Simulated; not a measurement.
## Geometry relaxation, with input and output: HfN2

HfN2 (6 atoms in the cell), computed with DFT PBE, scalar-relativistic, plane waves, PAW.

The structure was made by swapping elements on the sites of another compound; it need not be a known phase. The run did not end well. It belongs to a series of runs on one base structure; here: fluorite type (Fm-3m, No. 225); cell x2, atoms moved at random (sigma 0.1 Å) and cell strained at random (1.5 %), then relaxed without symmetry.

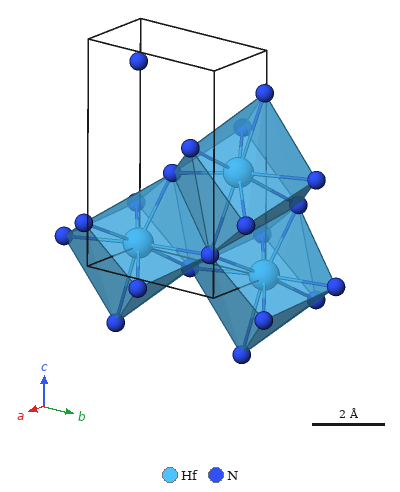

*The starting structure (polyhedral view of the cell of the calculation, set on other vectors, seen slightly off an axis; polyhedra are completed across the faces of the cell).*

**What the run reported**

- outcome: stopped at the time limit
- space group (tolerance 0.01 Å): P1 (1)
- final cell: a = 3.460 Å, b = 3.721 Å, c = 6.220 Å, α = 82.03°, β = 75.23°, γ = 62.63°
- hardware: 1 thread of AMD EPYC (Zen 3), 192 GiB of memory available, shared host
- wall time: 7.8 min
- peak memory: 0.85 GiB

The run was cut off by its time limit, so the output is incomplete.

**The input**
```yaml
crystal:
  lattice:
    - [0.0723126354, -2.5863632146, -2.6134857947]
    - [-2.5939061491, 0.033080368, -2.5742535272]
    - [2.735324128, 2.6100843912, -5.3230054013]
  atoms:
    - { symbol: Hf, position: [0.4736642909, 0.5270202379, 0.501940861] }
    - { symbol: Hf, position: [0.9840165975, -0.0200962797, 0.0127212181] }
    - { symbol: "N", position: [0.626108697, 0.5979222353, 0.0972414584] }
    - { symbol: "N", position: [0.1402133396, 0.1455072934, 0.6120438684] }
    - { symbol: "N", position: [0.930930247, 0.8844193896, 0.3724743546] }
    - { symbol: "N", position: [0.3450668281, 0.3652271235, 0.9035782395] }
basis:
  ecutwfc: 420
kpoints:
  mp_grid: { grid: [8, 8, 8] }
hamiltonian:
  xc: pbe
scf:
  occupations: { method: gaussian, width: 0.1 }
output:
  forces: true
  stress: true
  eigenvalues: true
relax:
  adjacent_minimum: "off"
  f_tol: 0.015
  max_steps: 120
  cell: { stress_tol: 0.15 }
```

Launched with:
```bash
dft run input.yaml --threads 1 --pin off --max-ram 2560MiB --backend cpu --events-out ev --progress --plain --runs-dir out
```

**Output**
```
Engine: dft, x86_64-unknown-linux-gnu
Pseudopotentials: kind: paw
Pseudopotential: Hf, paw, valence charge 26, recommended cutoff 420 eV (normal), Hf.paw
Pseudopotential: N, paw, valence charge 5, recommended cutoff 420 eV (normal), N.paw
Functional definition: PBE
  parameter kappa = 0.804
  parameter beta = 0.06672455060314922
  exchange = pbe_x(kappa = kappa, mu = beta*pi^2/3)
  correlation = pbe_c(beta = beta)
Crystal: 6 atoms, lattice volume = 72.326 Å³
Basis set: ecut = 420 eV, 1411 PW (Γ), exchange–correlation on 50×50×90 points (8 copies of the dense FFT grid, shifted against one another)
Bands: 44, of which v1, the nominal top of the filled ones, is band 36 counted from 1 (35 counted from 0)
Symmetry: 1 space group operations
Space group: P1 (ITA 1), of the structure as read, at distance tolerance 4.2e-5 Å
k-points: 260 of 512 (time reversal used)
Non-local potential: Hf, projectors of the file, l = 0: 3, l = 1: 2, l = 2: 2, l = 3: 3
Non-local potential: N, projectors of the file, l = 0: 2, l = 1: 2, l = 2: 1
PAW form: soft (Blöchl's): semilocal exchange-correlation on the pseudo side does not see the compensation charge
PAW one-centre angular grid: Hf, 590 points (default); XC on 64 Gauss nodes
PAW one-centre angular grid: N, 110 points (default); XC on 64 Gauss nodes
Initial density: superposition of atomic densities (neutral atoms: chi_scale 0, normalization atom), corrected by the library's trained network
Initial wavefunctions: pseudopotential atomic-orbital guess
Functional: x = pbe(κ = 0.804, μ = 0.2195149727645171), c = pbe(β = 0.06672455060314922)
SCF iter   1: F=—  HF=-32979.718259 eV  |F-HF|=—  |Δ(HF+E_count)|=         —  Δρ=8.20e-3  dr2=9.66e-2  ethr=1.77e-3  ⟨swp⟩=4.3  Hψ=34324  notcnv=0  defer=144
preconditioner: auto → LDOS  [metal: Δε(μ)=0.006 eV  Ē_g=16.112 eV  σ=0.100 eV  W_gap=0.03  n_scr=28 (ndim 8)  ℏωp=36.0 eV  f_vac=0.040  D(μ)=4.44/eV (n_scr^D=38)  β→1.0]
SCF iter   2: F=—  HF=-32979.713306 eV  |F-HF|=—  |Δ(HF+E_count)|=   4.95e-3  Δρ=2.49e-3  dr2=2.90e-3  ethr=1.34e-4  ⟨swp⟩=1.6  Hψ=13786  notcnv=0  defer=508
SCF iter   3: F=—  HF=-32979.712989 eV  |F-HF|=—  |Δ(HF+E_count)|=   3.17e-4  Δρ=8.46e-4  dr2=6.48e-4  ethr=4.03e-6  ⟨swp⟩=2.0  Hψ=19815  notcnv=0  defer=508
SCF iter   4: F=—  HF=-32979.712861 eV  |F-HF|=—  |Δ(HF+E_count)|=   1.28e-4  Δρ=3.19e-4  dr2=1.01e-4  ethr=9.00e-7  ⟨swp⟩=2.0  Hψ=19310  notcnv=0  defer=508
SCF iter   5: F=—  HF=-32979.712841 eV  |F-HF|=—  |Δ(HF+E_count)|=   2.02e-5  Δρ=1.30e-4  dr2=1.86e-5  ethr=1.41e-7  ⟨swp⟩=2.0  Hψ=17751  notcnv=0  defer=508
SCF iter   6: F=—  HF=-32979.712843 eV  |F-HF|=—  |Δ(HF+E_count)|=   2.51e-6  Δρ=5.99e-5  dr2=4.20e-6  ethr=2.58e-8  ⟨swp⟩=2.2  Hψ=18763  notcnv=0  defer=508
SCF iter   7: F=—  HF=-32979.712843 eV  |F-HF|=—  |Δ(HF+E_count)|=   5.24e-7  Δρ=2.15e-5  dr2=4.79e-7  ethr=5.83e-9  ⟨swp⟩=2.4  Hψ=19850  notcnv=0  defer=508
SCF iter   8: F=-32979.712843 eV  HF=-32979.712843 eV  |F-HF|=7.72e-8  |Δ(HF+E_count)|=   4.58e-8  Δρ=9.31e-6  dr2=9.19e-8  ethr=1.39e-10  ⟨swp⟩=9.0  Hψ=43962  notcnv=0
SCF 1 converged in 8 iterations: F = -32979.712843 eV  dr2 = 9.19e-8
  greatest PAW one-centre occupation: 0.999 electrons in one spin orbital (limit 2), on the Hf atom at site 1 (counted from 0), in its partial waves of l = 0
relax step   1: F+E_penalty+E_count = -32979.71284277 eV  Δ(F+E_penalty+E_count) = +0.000e0 eV  max|allowed force component| = 1.270e0 eV/Å  Δτ_max = 0.0000 Å  P = -1.413 GPa  Ω = 72.326 Å³  (8 SCF iters, dr2 threshold 1.00e-7 eV, accepted)
Crystal: 6 atoms, lattice volume = 69.612 Å³
Basis set: ecut = 420 eV, 1355 PW (Γ), exchange–correlation on 50×50×90 points (8 copies of the dense FFT grid, shifted against one another)
Initial density: handed on by an earlier stage of this run
Initial wavefunctions: those handed on with the density
iter 1 solved again at ethr=1.66e-3 eV; its pass at ethr=3.10e-3 eV (dr2=1.19e0 eV) is discarded
SCF iter   1: F=—  HF=-32980.562648 eV  |F-HF|=—  |Δ(HF+E_count)|=         —  Δρ=4.29e-2  dr2=1.21e0  ethr=1.66e-3  ⟨swp⟩=1.9  Hψ=61676  notcnv=0
preconditioner: auto → LDOS  [metal: Δε(μ)=0.002 eV  Ē_g=16.291 eV  σ=0.100 eV  W_gap=0.01  n_scr=28 (ndim 8)  ℏωp=36.7 eV  f_vac=0.035  D(μ)=2.28/eV (n_scr^D=18)  β→1.0]
SCF iter   2: F=—  HF=-32980.486017 eV  |F-HF|=—  |Δ(HF+E_count)|=   7.66e-2  Δρ=2.09e-2  dr2=5.31e-1  ethr=1.66e-3  ⟨swp⟩=3.8  Hψ=23503  notcnv=0  defer=1
SCF iter   3: F=—  HF=-32980.416749 eV  |F-HF|=—  |Δ(HF+E_count)|=   6.93e-2  Δρ=3.22e-3  dr2=1.08e-2  ethr=7.37e-4  ⟨swp⟩=3.5  Hψ=21213  notcnv=0  defer=360
SCF iter   4: F=—  HF=-32980.414704 eV  |F-HF|=—  |Δ(HF+E_count)|=   2.04e-3  Δρ=6.86e-4  dr2=1.60e-4  ethr=1.50e-5  ⟨swp⟩=2.0  Hψ=22138  notcnv=0  defer=443
SCF iter   5: F=—  HF=-32980.414599 eV  |F-HF|=—  |Δ(HF+E_count)|=   1.06e-4  Δρ=2.94e-4  dr2=4.25e-5  ethr=2.23e-7  ⟨swp⟩=3.0  Hψ=24180  notcnv=0  defer=443
SCF iter   6: F=—  HF=-32980.414581 eV  |F-HF|=—  |Δ(HF+E_count)|=   1.81e-5  Δρ=8.15e-5  dr2=2.78e-6  ethr=5.90e-8  ⟨swp⟩=2.0  Hψ=20385  notcnv=0  defer=443
SCF iter   7: F=-32980.414583 eV  HF=-32980.414583 eV  |F-HF|=1.06e-7  |Δ(HF+E_count)|=   2.14e-6  Δρ=2.42e-5  dr2=2.47e-7  ethr=8.33e-10  ⟨swp⟩=10.8  Hψ=65245  notcnv=0
SCF 2 converged in 7 iterations: F = -32980.414583 eV  dr2 = 2.47e-7
relax step   2: F+E_penalty+E_count = -32980.41458278 eV  Δ(F+E_penalty+E_count) = -7.017e-1 eV  max|allowed force component| = 9.048e-1 eV/Å  Δτ_max = 0.1915 Å  P = +2.480 GPa  Ω = 69.612 Å³  energy of the carried Pulay correction = +9.525e-3 eV  (7 SCF iters, dr2 threshold 6.00e-7 eV, accepted)
Crystal: 6 atoms, lattice volume = 68.739 Å³
Basis set: ecut = 420 eV, 1347 PW (Γ), exchange–correlation on 50×50×90 points (8 copies of the dense FFT grid, shifted against one another)
iter 1 solved again at ethr=2.63e-4 eV; its pass at ethr=3.10e-3 eV (dr2=1.89e-1 eV) is discarded
SCF iter   1: F=—  HF=-32980.789949 eV  |F-HF|=—  |Δ(HF+E_count)|=         —  Δρ=2.21e-2  dr2=1.92e-1  ethr=2.63e-4  ⟨swp⟩=2.3  Hψ=74046  notcnv=0
preconditioner: auto → LDOS  [metal: Δε(μ)=0.013 eV  Ē_g=16.369 eV  σ=0.100 eV  W_gap=0.07  n_scr=26 (ndim 8)  ℏωp=36.9 eV  f_vac=0.035  D(μ)=1.63/eV (n_scr^D=4)  β→1.0]
SCF iter   2: F=—  HF=-32980.777807 eV  |F-HF|=—  |Δ(HF+E_count)|=   1.21e-2  Δρ=1.04e-2  dr2=9.42e-2  ethr=2.63e-4  ⟨swp⟩=3.2  Hψ=22586  notcnv=0
SCF iter   3: F=—  HF=-32980.763017 eV  |F-HF|=—  |Δ(HF+E_count)|=   1.48e-2  Δρ=2.15e-3  dr2=4.86e-3  ethr=1.31e-4  ⟨swp⟩=3.0  Hψ=23082  notcnv=0  defer=1
SCF iter   4: F=—  HF=-32980.762307 eV  |F-HF|=—  |Δ(HF+E_count)|=   7.10e-4  Δρ=4.39e-4  dr2=1.17e-4  ethr=6.75e-6  ⟨swp⟩=2.5  Hψ=20600  notcnv=0  defer=1
SCF iter   5: F=—  HF=-32980.762267 eV  |F-HF|=—  |Δ(HF+E_count)|=   4.03e-5  Δρ=1.35e-4  dr2=1.94e-5  ethr=1.62e-7  ⟨swp⟩=2.2  Hψ=20408  notcnv=0  defer=1
SCF iter   6: F=—  HF=-32980.762264 eV  |F-HF|=—  |Δ(HF+E_count)|=   2.61e-6  Δρ=3.40e-5  dr2=7.18e-7  ethr=2.70e-8  ⟨swp⟩=2.0  Hψ=20490  notcnv=0  defer=1
SCF iter   7: F=-32980.762264 eV  HF=-32980.762264 eV  |F-HF|=5.80e-8  |Δ(HF+E_count)|=   3.67e-9  Δρ=1.20e-5  dr2=8.24e-8  ethr=8.33e-10  ⟨swp⟩=8.5  Hψ=62452  notcnv=0
SCF 3 converged in 7 iterations: F = -32980.762264 eV  dr2 = 8.24e-8
relax step   3: F+E_penalty+E_count = -32980.76226392 eV  Δ(F+E_penalty+E_count) = -3.477e-1 eV  max|allowed force component| = 1.150e0 eV/Å  Δτ_max = 0.0696 Å  P = +2.014 GPa  Ω = 68.739 Å³  energy of the carried Pulay correction = +1.267e-2 eV  (7 SCF iters, dr2 threshold 6.00e-7 eV, accepted)
Crystal: 6 atoms, lattice volume = 68.792 Å³
Basis set: ecut = 420 eV, 1353 PW (Γ), exchange–correlation on 50×50×90 points (8 copies of the dense FFT grid, shifted against one another)
iter 1 solved again at ethr=8.22e-4 eV; its pass at ethr=3.10e-3 eV (dr2=5.92e-1 eV) is discarded
SCF iter   1: F=—  HF=-32981.609694 eV  |F-HF|=—  |Δ(HF+E_count)|=         —  Δρ=4.63e-2  dr2=5.97e-1  ethr=8.22e-4  ⟨swp⟩=1.9  Hψ=77200  notcnv=0
```

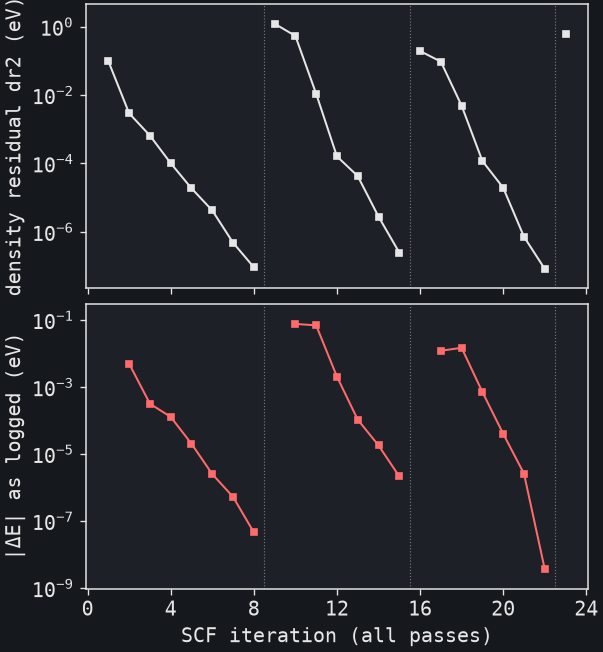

*Convergence of the self-consistent field: density residual dr2 and size of the energy change against the SCF iteration. Dotted lines part the SCF passes that the log prints in full.*

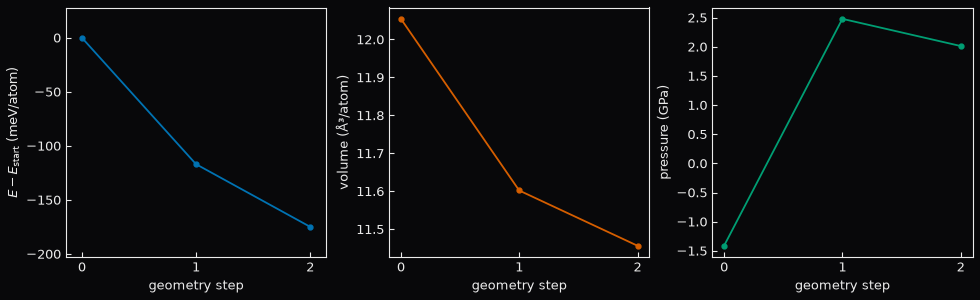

*Progress of the relaxation, step by step (the first geometry is step 0 here and step 1 in the log).*

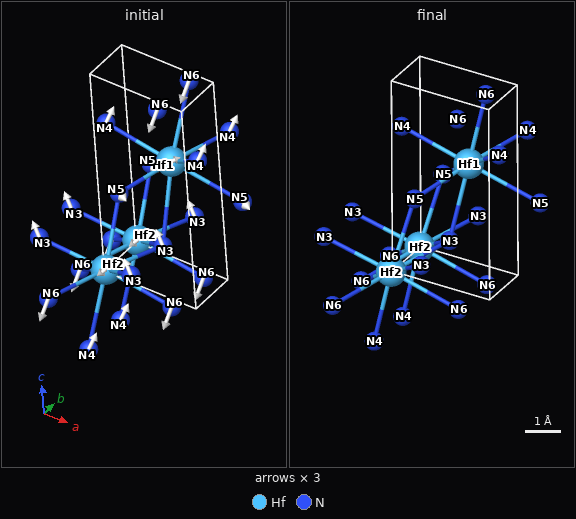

*Before (left) and after (right) the relaxation, at one scale (ball-and-stick view of the cell of the calculation, set on other vectors, with bonded neighbours outside it, seen slightly off an axis). The white arrows give the displacements (without the part carried along by the change of the cell), magnified 3 times.*

The run was cut off at its time limit before the relaxation converged, so the last structure is only a point on the way. The atom that moves furthest relative to the cell is N6 (0.24 Å). Largest moves by element: N 0.24 Å, Hf 0.11 Å. The drawn cell changes as follows: a 3.655 → 3.721 Å (+1.8 %), b 3.678 → 3.460 Å (−5.9 %), c 6.437 → 6.300 Å (−2.1 %), α 105.1° → 107.3°, β 90.6° → 83.4°, γ 118.7° → 117.4°; the volume changes by −5.0 %. Distances before and after: Hf1–N6 2.467 → 2.171 Å, Hf2–N4 2.463 → 2.207 Å, Hf1–N3 2.492 → 2.350 Å, Hf1–N5 2.422 → 2.349 Å. Among the angles that change: Hf1–N3–Hf2 99.0° → 113.6°, Hf1–N5–Hf2 100.3° → 114.3°, Hf1–N6–Hf2 108.1° → 119.8°. The space group stays P1 (No. 1). Over 2 geometry steps the energy falls by 175 meV per atom. Largest force component: 1.3 eV/Å at the start, 1.1 eV/Å at the end. Pressure: −1.41 GPa at the start and 2.01 GPa at the end. (Atoms are counted from 1 in the order of the input.)

```
preconditioner: auto → Resta (q_TF=auto, 2.749 Å⁻¹)  ε∞=6.0  [insulator: Δε(μ)=0.366 eV  Ē_g=16.537 eV  σ=0.100 eV  W_gap=0.99  n_scr=26 (ndim 8)  ℏωp=36.9 eV  f_vac=0.033  D(μ)=0.00/eV (n_scr^D=0)  ε∞_Penn≈6.0]
Step cancelled. What follows is not a result of the run: it is the report of the last solve that finished, which converged after 7 SCF iterations.
Free energy (F): -32980.762264 eV
Harris-Foulkes:  -32980.762264 eV  (|F-HF|=5.80e-8)
Internal energy: -32980.753234 eV  (E = F + TS)
E sigma→0 (E₀):  -32980.757749 eV
Entropy (-TS):   -0.009030 eV (-1.505 meV/atom)
Fermi energy:    15.937080 eV
--- Per-component energies (eV) ---
  E_band       = 58.390080
  E_kinetic    = 1353.648760
  E_local      = -11504.061479  (includes V_loc(G=0)·N_el)
  E_nonlocal   = -2300.893568
  E_hartree    = 5285.128205
  E_xc         = -837.879342
  E_vxc        = -834.501938  (∫ρ·V_xc dr)
  E_paw        = -14361.430833  (= ΣΔE_a)
  E_vpaw       = 2773.937081  (= ΣTr[D̂ρ^β])
  E_aug_tail   = 0.000302  (compensation charges beyond the density's cutoff)
  E_ewald      = -10615.265278
  E_smearing   = -0.009030  (= −TS)
  E_closure    = -0.000000  (closes the sum)
  Σ components = -32980.762264   (vs F -32980.762264, Δ=0.00e0)
--- Forces (eV/Å), atoms counted from 1 ---
  atom   1  Hf    -0.12872496    -1.14958940    -0.13096242
  atom   2  Hf     0.18019494     0.47723927     0.07695485
  atom   3  N     -0.31507964     0.88408124     0.46609045
  atom   4  N     -0.44553221    -0.52485869    -0.39796588
  atom   5  N     -0.14115046    -0.21039938    -0.57427989
  atom   6  N      0.85026998     0.52365838     0.56022989
  max |Σ_I F_I| component: 1.31e-4 eV/Å
--- Stress (GPa, compression-positive) ---
        1.165243       1.174326      -1.022594
        1.174327       1.314998      -0.385552
       -1.022610      -0.385554       1.820234
  P = ⅓ Tr σ = 1.4335 GPa (14.335 kbar)
--- Band table (eV; the first three rows and the last of 260) ---
  k-point 0: bands = ["-45.4313", "-45.4010", "-14.3794", "-14.0777", "-14.0471", "-14.0358", "-14.0306", "-14.0155", "-0.0927", "2.0593", "2.6584", "3.8805", "4.6252", "4.6352", "4.6534", "4.6662", "4.6684", "4.6830", "4.6869", "4.6968", "4.7147", "4.7213", "4.7261", "4.7282", "4.8063", "5.7652", "10.5847", "10.8141", "11.2226", "11.6430", "12.5077", "13.4883", "14.0698", "14.4627", "14.7753", "14.9317", "16.7541", "17.3253", "17.8509", "19.5912", "19.9430", "20.3365", "22.2352", "23.6141"]
  k-point 1: bands = ["-45.4311", "-45.4011", "-14.3672", "-14.0757", "-14.0489", "-14.0450", "-14.0317", "-14.0188", "-0.0325", "1.9056", "2.7771", "3.8584", "4.6253", "4.6352", "4.6541", "4.6668", "4.6690", "4.6829", "4.6889", "4.6970", "4.7148", "4.7196", "4.7273", "4.7283", "4.8105", "5.6810", "10.6843", "10.8851", "11.2790", "11.6551", "12.4224", "13.5533", "13.9769", "14.4793", "14.7554", "14.9182", "16.6574", "17.1655", "18.0067", "19.6685", "19.9845", "20.3226", "22.2236", "23.7225"]
  k-point 2: bands = ["-45.4308", "-45.4015", "-14.3326", "-14.0847", "-14.0693", "-14.0448", "-14.0334", "-14.0257", "0.1408", "1.5875", "3.0013", "3.7883", "4.6256", "4.6353", "4.6558", "4.6683", "4.6701", "4.6828", "4.6912", "4.6974", "4.7124", "4.7173", "4.7279", "4.7319", "4.8339", "5.4748", "10.8633", "11.0957", "11.5025", "11.6802", "12.1983", "13.6016", "13.8328", "14.4221", "14.7340", "15.0027", "16.3889", "16.8149", "18.3652", "19.8527", "19.9253", "20.4062", "22.3154", "23.8999"]
  k-point 259: bands = ["-45.4205", "-45.3922", "-14.3451", "-14.3273", "-14.1924", "-14.1514", "-14.1005", "-14.0870", "2.0634", "2.3292", "2.5717", "3.0225", "4.6296", "4.6514", "4.6593", "4.6640", "4.6778", "4.6859", "4.6936", "4.6992", "4.7018", "4.7174", "4.7285", "4.7456", "4.7734", "4.8072", "10.5285", "11.0151", "11.6357", "11.8654", "12.1247", "12.5364", "14.1391", "14.4209", "15.7937", "16.2085", "16.2904", "16.6568", "19.2634", "19.4527", "20.8386", "21.0060", "22.6924", "22.9825"]
End of that report.
Error: SIGTERM received: cancelled by the caller after 1 completed SCF iterations
```

**Trajectory as extended XYZ (Å, eV, eV/Å), 3 frames, from step=1 to step=3**
```
6
Lattice="0.0723 -2.5864 -2.6135 -2.5939 0.0331 -2.5743 2.7353 2.6101 -5.3230" Properties=species:S:1:pos:R:3:forces:R:3 step=1 energy=-32979.71284 pressure_GPa=-1.41
Hf    0.0402    0.1025   -5.2664    0.5315  -0.5519  -0.7432
Hf    0.1581   -2.5125   -2.5877   -0.2523  -0.3176   0.2464
N    -1.2397   -1.3458   -3.6931    0.3053   0.6616  -1.0939
N     1.3068    1.2397   -3.9989    0.6879   0.7352  -0.6055
N    -1.2079   -1.4063   -6.6924   -0.4592   0.1731   1.2703
N     1.5492    1.4780   -6.6518   -0.8132  -0.7004   0.9259
6
Lattice="0.0084 -2.5261 -2.4871 -2.7073 -0.0108 -2.4737 2.8270 2.5963 -5.0427" Properties=species:S:1:pos:R:3:forces:R:3 step=2 energy=-32980.41458 pressure_GPa=2.48
Hf    0.0647    0.1061   -5.0112    0.0790  -0.9049  -0.3275
Hf    0.0141   -2.4853   -2.4691    0.0588   0.1805   0.0864
N    -1.3271   -1.2893   -3.6635   -0.3312   0.6868   0.0627
N     1.4521    1.2903   -3.8693   -0.3841  -0.0616  -0.1310
N    -1.2932   -1.3865   -6.2528   -0.0727   0.1213  -0.1530
N     1.4182    1.3868   -6.2301    0.6502  -0.0224   0.4624
6
Lattice="-0.0079 -2.4745 -2.4182 -2.8403 -0.0340 -2.4033 2.9523 2.5217 -4.8595" Properties=species:S:1:pos:R:3:forces:R:3 step=3 energy=-32980.76226 pressure_GPa=2.01
Hf    0.0702    0.0427   -4.8787   -0.1287  -1.1496  -0.1310
Hf   -0.0236   -2.4192   -2.3775    0.1802   0.4772   0.0770
N    -1.4167   -1.2201   -3.5683   -0.3151   0.8841   0.4661
N     1.5233    1.2389   -3.7793   -0.4455  -0.5249  -0.3980
N    -1.3590   -1.3994   -6.0596   -0.1411  -0.2104  -0.5743
N     1.4584    1.3157   -5.9574    0.8503   0.5237   0.5602
```
